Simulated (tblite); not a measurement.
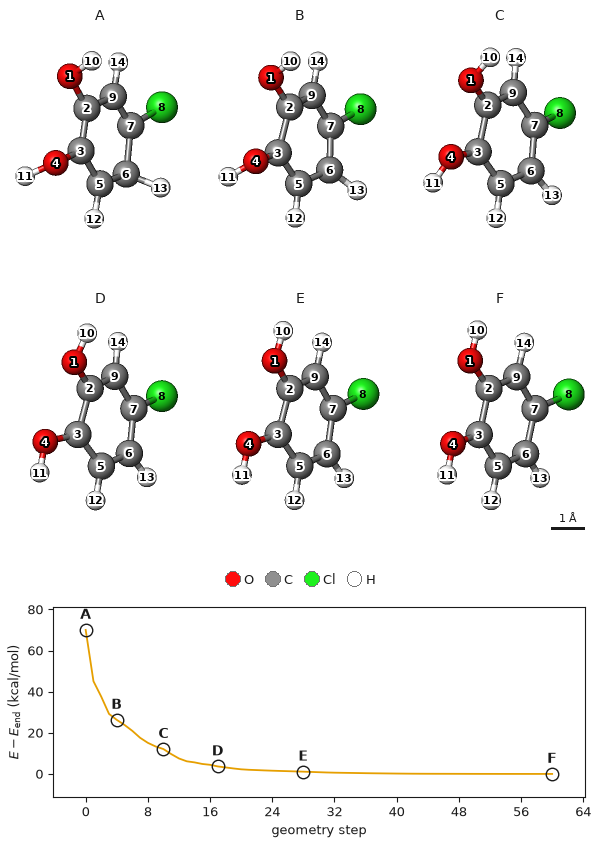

Frames of a relaxation of C$_{6}$H$_{5}$ClO$_{2}$ (charge +1, multiplicity 2), marked on the history of the run. A ball-and-stick model, seen from a free direction.

Level of theory: tblite 0.8.0, GFN2-xTB geometry optimisation, gas phase. 

Describe the path.

The largest move after the best rigid fit is that of H10, 0.93 Å. Largest moves by element: H 0.93 Å, Cl 0.38 Å, C 0.24 Å, O 0.16 Å. Some distances before and after: C2–C3 1.332 → 1.453 Å, C5–C6 1.476 → 1.369 Å, C3–O4 1.409 → 1.305 Å, C7–Cl8 1.775 → 1.693 Å. Among the angles between lasting bonds that change: C7–C6–H13 107.0° → 119.2°, C5–C6–H13 108.7° → 120.6°, C5–C6–C7 110.9° → 120.2°. Among other motions, torsion angles change about O1–C2 by about 75°, C3–O4 by about 70°. After 60 geometry steps the energy has fallen by 70.1 kcal/mol. From step 0 to 4: C6 moves most (0.32 Å), energy −43.8 kcal/mol. From step 4 to 10: H13 moves most (0.29 Å), energy −14.2 kcal/mol. From step 10 to 17: H10 moves most (0.31 Å), energy −8.45 kcal/mol. From step 17 to 28: H10 moves most (0.29 Å), energy −2.54 kcal/mol. From step 28 to 60: H11 moves most (0.24 Å), energy −1.10 kcal/mol.

```tsv
step	E − E(0), kcal/mol
0	0.00
1	-24.97
2	-32.46
3	-40.86
4	-43.77
5	-46.25
6	-49.12
7	-52.48
8	-54.95
9	-56.71
10	-57.97
13	-63.92
15	-65.22
18	-66.90
21	-68.05
23	-68.36
26	-68.72
28	-68.96
31	-69.36
34	-69.57
36	-69.70
39	-69.84
42	-69.95
44	-69.98
47	-70.01
49	-70.02
52	-70.04
55	-70.06
57	-70.06
60	-70.06
```

The GFN2-xTB geometry optimisation behind this (14 atoms in its input) took 0.36 s of wall time on one thread of Arm Neoverse V2, with a peak memory of 0.18 GiB. The host was shared with other jobs.
